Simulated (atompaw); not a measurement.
# Pseudopotential generation for copper: PAW (atompaw), PBE

Task: generate the file, and judge it by its logarithmic derivatives, its ghosts and its cutoff.

Program: atompaw 4.2.0.5. Reference atom: PBE, scalar-relativistic, spherical and spin-unpolarised. All values are calculated.

## Step 1: Starting point

Typed settings, in words:

```
element                 : copper (Cu, Z = 29)
type                    : PAW
frozen core             : [Ar]
valence charge          : 11
reference configuration : 3d10 4s0.5 4p0.5
partial waves           : 4s (bound): rc 3.00 bohr; 4s channel at 2 Ry: rc 3.00 bohr; 4p (bound): rc 3.00 bohr; 4p channel at 1.45 Ry: rc 3.00 bohr; 3d (bound): rc 0.80 bohr; 3d channel at 0.45 Ry: rc 0.80 bohr
local potential         : bessel scheme, radius 3.00 bohr
core correction         : smooth core density matched at 2.45 bohr
augmentation charge     : sinc compensation charge, radius 2.65 bohr; PAW radius 3.00 bohr; waves and projectors: custom polynom vanderbiltortho
```

## Step 2: Generating the potential

Cu.input

```
Cu 29
GGA-PBE scalarrelativistic loggrid 1500 logderivrange -2 5 176
4 4 3 0 0 0
4 0 0.5
4 1 0.5
0 0 0
c
c
c
v
c
c
v
v
2
3.00 2.65 3.00 2.45
y
2
n
y
1.45
n
y
0.45
n
custom polynom vanderbiltortho sinc
bessel
3.00
3.00
3.00
3.00
0.80
0.80
PWSCFOUT
UPFDX 0.0125d0 UPFXMIN -7.d0 UPFZMESH 29.d0
END
```

The run is started by

```console
$ atompaw < Cu.input > Cu.log
```

Output in the file Cu (summary file):

```text
 Completed calculations for Cu (AE)

 Exchange-correlation type: GGA, Perdew-Burke-Ernzerhof

 Radial integration grid is logarithmic 
 r0 =   2.8831811E-04 h =   8.3612251E-03   n =      1500 rmax =   8.0000000E+01

 Scalar relativistic calculation

 AEatom converged in  36 iterations
   nz     =  29.00
   delta  =       1.478067847686E-14

 All Electron Orbital energies:         
  n  l      occupancy      energy
  1  0      2.0000000E+00 -6.5063307E+02
  2  0      2.0000000E+00 -7.8168770E+01
  3  0      2.0000000E+00 -8.5147100E+00
  4  0      5.0000000E-01 -3.9817265E-01
  2  1      6.0000000E+00 -6.7475324E+01
  3  1      6.0000000E+00 -5.3872715E+00
  4  1      5.0000000E-01 -9.3385696E-02
  3  2      1.0000000E+01 -4.5423250E-01

 Total energy
   Total                    :    -3309.55066543462499

 ---
 Completed calculations for Cu (SC)

 Exchange-correlation type: GGA, Perdew-Burke-Ernzerhof

 Radial integration grid is logarithmic 
 r0 =   2.8831811E-04 h =   8.3612251E-03   n =      1500 rmax =   8.0000000E+01

 Scalar relativistic calculation

 SCatom converged in   4 iterations
   nz     =  29.00
   delta  =       9.105632253939E-16

 Valence Electron Orbital energies:         
  n  l      occupancy      energy
   4  0      5.0000000E-01 -3.9817265E-01
   4  1      5.0000000E-01 -9.3385698E-02
   3  2      1.0000000E+01 -4.5423250E-01

 Total energy
   Total                    :    -3309.55066543574821
   Valence                  :     -212.81217285414650

 PAW parameters: 
       lmax =            2
         rc =    3.0172157082819684     
        irc =         1108
   rc_shape =    2.6615357619877389     
    rc_vloc =    3.0172157082819684     
    rc_core =    2.4685818063193552     
   Vloc: truncated form - Vps(r)=A.sin(qr)/r for r<rc
   Projector type: polynomial pseudization + Vanderbilt ortho.
   Sinc^2 compensation charge shape zeroed at   2.6615E+00

 Number of basis functions     6
 No.   n  nodes  l      Energy         Cp coeff         Occ
  1    4    3    0   -0.3981727E+00 -0.1097326E+03  0.5000000E+00
  2  999    4    0    0.2000000E+01 -0.1004483E+01  0.0000000E+00
  3    4    2    1   -0.9338570E-01 -0.6282696E+02  0.5000000E+00
  4  999    3    1    0.1450000E+01  0.1293824E+01  0.0000000E+00
  5    3    0    2   -0.4542325E+00 -0.2136524E+01  0.1000000E+02
  6  999    1    2    0.4500000E+00 -0.6276047E+01  0.0000000E+00

 Eigenvalues of overlap operator (in the basis of projectors):
    1        1.92899591E-02
    2        1.20193143E-01
    3        1.19942608E+00
    4        3.59107126E+00
    5        3.13072122E+01
    6        6.00075291E+01

 Orbital leakage outside PAW augmentation regions
   orb  is_core?  %out_of_sphere
   1 0    T           0.00
   2 0    T          -0.00
   3 0    T           0.00
   4 0    F          37.97
   2 1    T          -0.00
   3 1    T           0.00
   4 1    F          77.80
   3 2    F           1.89

 Summary of PAW energies
   Total valence energy     :   -212.81217367383130
   Smooth energy            :    102.67292219597635
   One center               :   -315.48509586980765
   Smooth kinetic           :    116.57101291612003
   Vloc energy              :     -4.67521297412392
   Smooth exch-corr         :    -12.91079740957022
   One-center xc            :   -122.09766463258856
```

Run time: 4.5 s. Hardware: 1 thread of AMD EPYC 9R45, shared host.

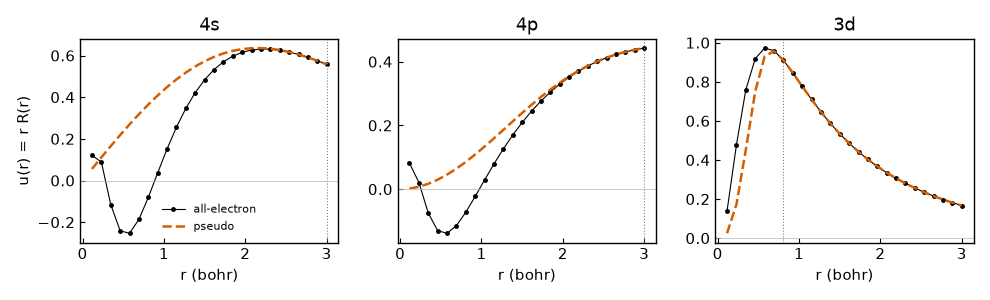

Bound waves of the atom and their pseudo partners (4s, 4p, 3d), with the matching radii dotted. The curves join 26 sampled radii, too few to resolve the innermost nodes.

## Step 3: Does it scatter like the atom?

Taken from the files of the generation run. The phase is arctan(r·u′/u) with u = r·R, unwrapped, with energies in Ry. A pole is an energy at which the radial function vanishes at the test radius. The pseudo phase is shifted by a multiple of π to meet the all-electron one at the reference energy. Levels narrower than the energy grid can be missing from the poles. The last column is the largest difference on the grid between −1 and +1 Ry.

```tsv
channel	radius (bohr)	reference (Ry)	poles AE	poles PS	window around the reference with phases within 0.05 rad (Ry)	largest difference near zero (rad)
s	3.02	-0.40	0.44	0.43, 4.84	below 2.7	0.002
p	3.02	-0.09	1.29	1.29	below 3.5	0.000
d	3.02	-0.45	-0.41, 2.87	-0.41, 2.97	below 4.1	0.002
```

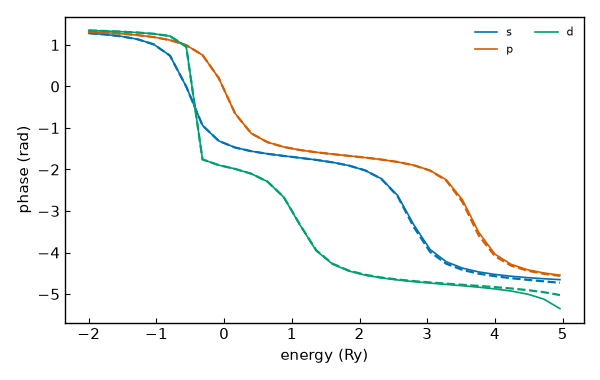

All-electron (solid) and pseudo (dashed) phases against energy.

## Step 4: Cutoff and ghost test in a Bessel basis

A separate test, outside the generator: the pseudo-atom's Hamiltonian at the reference potential is diagonalised in spherical Bessel functions j_l(qr) that vanish at 20 bohr, with q² up to the cutoff.

All-electron valence levels (Ry): 4s -0.3982, 4p -0.0934, 3d -0.4542. The lowest levels of each channel (Ry) by cutoff; the last column sums, over occupied levels, occupation times the distance from the level at 400 Ry. A positive value at high cutoff is not a bound level.

| cutoff (Ry) | s #1 | p #1 | d #1 | f #1 | Σ f·Δε (mRy) |
| --- | --- | --- | --- | --- | --- |
| 8 | -0.3982 | -0.0933 | 0.0333 | 0.0863 | 4874.4 |
| 18 | -0.3982 | -0.0934 | 0.0331 | 0.0863 | 4872.8 |
| 35 | -0.3982 | -0.0934 | 0.0328 | 0.0863 | 4870.2 |
| 55 | -0.3982 | -0.0934 | 0.0313 | 0.0863 | 4855.2 |
| 90 | -0.3982 | -0.0934 | -0.3068 | 0.0863 | 1474.2 |
| 140 | -0.3982 | -0.0934 | -0.4499 | 0.0863 | 42.7 |
| 230 | -0.3982 | -0.0934 | -0.4533 | 0.0863 | 9.0 |
| 400 | -0.3982 | -0.0934 | -0.4542 | 0.0863 | 0.0 |

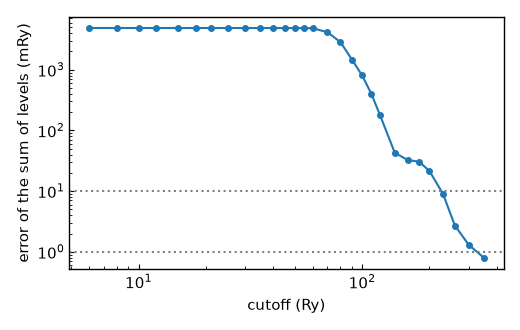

Occupation-weighted error of the valence levels against the cutoff; the dotted lines mark 10 and 1 mRy.

The sum stays within 10 mRy from 230 Ry and within 1 mRy only somewhere over 300 Ry. The sum leaves out empty levels, which can need more. Ghost test: no level below the all-electron spectrum of its channel (s, p, d, f tested).

## Step 5: Outcome

| quantity | value |
| --- | --- |
| cutoffs for 10 and 1 mRy, occupied levels | 230 Ry and over 300 Ry |
| bound ghosts | none found |
| largest phase difference near zero energy, channels read | 0.002 rad |
| lowest eigenvalue of the overlap (Bessel basis) | 0.301 (s) |
| share of valence orbitals outside the PAW sphere | 4s 38 %, 4p 78 %, 3d 2 % |
| UPF file | written |

What this shows: The potential is very hard: the looser tolerance needs 230 Ry. The tighter tolerance needs over 300 Ry, and converged work needs a cutoff nearer that. The slowest occupied level is 3d: taken alone it needs 230 Ry to come within 1 mRy, against 6 Ry or less for 4s. It is free of bound ghosts as far as tested. Near zero energy the phases of the channels with partial waves agree within 0.002 rad. All of this concerns the isolated atom, not yet a solid.
